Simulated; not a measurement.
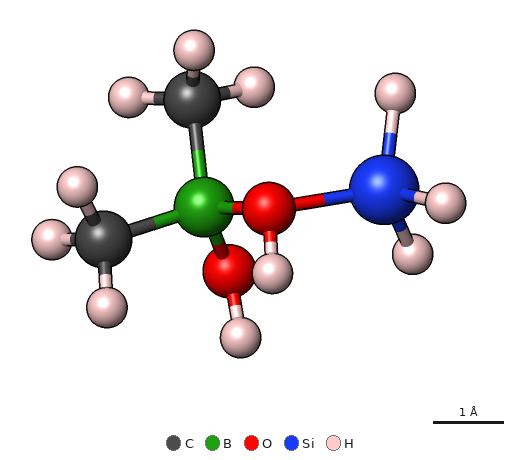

Starting structure of C2H11BO2Si (coarse preliminary run). A ball-and-stick model, seen at a tilt.

The start comes from a force field.

Method: RKS PBE-D4/def2-SVP.

Input file:
```yaml
crystal:
  periodic: [false, false, false]
  atoms:
    - {symbol: C, position_ang: [0.457600, -1.642000, 0.140700]}
    - {symbol: B, position_ang: [0.205400, -0.090200, -0.418900]}
    - {symbol: C, position_ang: [1.512400, 0.326500, -1.241400]}
    - {symbol: O, position_ang: [-0.868600, -0.047500, -1.357300]}
    - {symbol: O, position_ang: [0.028200, 0.868100, 0.702600]}
    - {symbol: Si, position_ang: [-1.483600, 0.651600, 1.540200]}
    - {symbol: H, position_ang: [-0.543700, -2.041700, 0.401200]}
    - {symbol: H, position_ang: [0.912400, -2.219000, -0.657900]}
    - {symbol: H, position_ang: [1.067100, -1.574000, 1.068200]}
    - {symbol: H, position_ang: [2.432900, 0.250700, -0.538500]}
    - {symbol: H, position_ang: [1.452400, 1.369900, -1.573000]}
    - {symbol: H, position_ang: [1.706200, -0.338400, -2.083600]}
    - {symbol: H, position_ang: [-1.080700, 0.903900, -1.686300]}
    - {symbol: H, position_ang: [-0.081800, 1.789900, 0.336500]}
    - {symbol: H, position_ang: [-1.677800, 1.707200, 2.516800]}
    - {symbol: H, position_ang: [-2.603400, 0.693300, 0.613900]}
    - {symbol: H, position_ang: [-1.454100, -0.608700, 2.277100]}
basis:
  gaussian: {orbitals: def2-SVP}
hamiltonian: {xc: pbe, dispersion: d4}
relax: {f_tol: 0.03, max_steps: 200}
```

Command:
```bash
dft run in.yaml --threads 4 --pin off --events-out ev --progress --plain --max-ram 11315MiB
```

Predict the outcome.

The largest move after the best rigid fit is that of H16, 1.44 Å. By element the largest moves are H 1.44 Å, O 0.92 Å, B 0.75 Å, Si 0.63 Å, C 0.60 Å. Some distances before and after: B2–O5 1.486 → 2.847 Å, B2–Si6 2.691 → 3.626 Å, C1–B2 1.669 → 1.578 Å, Si6–H15 1.451 → 1.508 Å. Bonds break, among them: B2–O5 (1.49 → 2.85 Å). Bond angles that change, for instance: C1–B2–C3 106.9° → 122.3°, C3–B2–O4 105.6° → 120.7°, Si6–O5–H14 101.3° → 115.5°. The energy falls by 37.1 kcal/mol in 37 accepted moves (43 points after the start). The largest force component goes from 3.3 to 0.022 eV/Å. The line search rejected the trial steps at points 7, 10, 30, 36, 38, 39 of the run, counted from 0. The forces were under the threshold at step 35 (counted from 0), but the run went on from there. The run took 69 s on 4 threads of Arm Neoverse V2, with other jobs on the host.

Final geometry:

```xyz
17

C     0.8151   -2.0316   -0.1472
B     0.2619   -0.7208   -0.8285
C     1.2203    0.4428   -1.3352
O    -1.0965   -0.6607   -1.0517
O    -0.0098    0.7205    1.6122
Si   -1.6062    1.2697    1.5579
H     0.0668   -2.8483   -0.1090
H     1.7392   -2.4066   -0.6365
H     1.0946   -1.7796    0.9001
H     2.1040    0.5819   -0.6783
H     0.7214    1.4263   -1.4741
H     1.6323    0.1522   -2.3282
H    -1.3612    0.1808   -1.4666
H     0.6670    1.3749    1.3664
H    -1.8539    2.3117    2.6200
H    -1.9426    1.9089    0.2307
H    -2.4717    0.0774    1.8082
```

The end point in the same view:

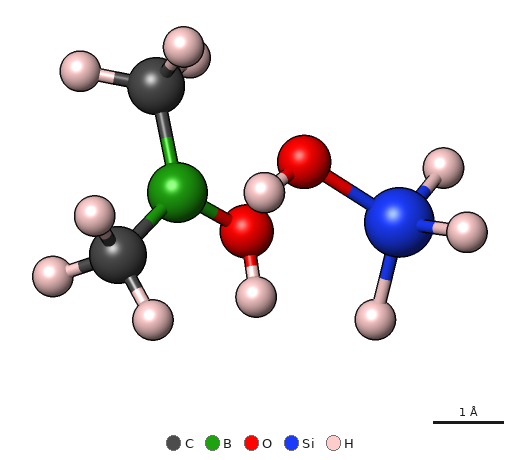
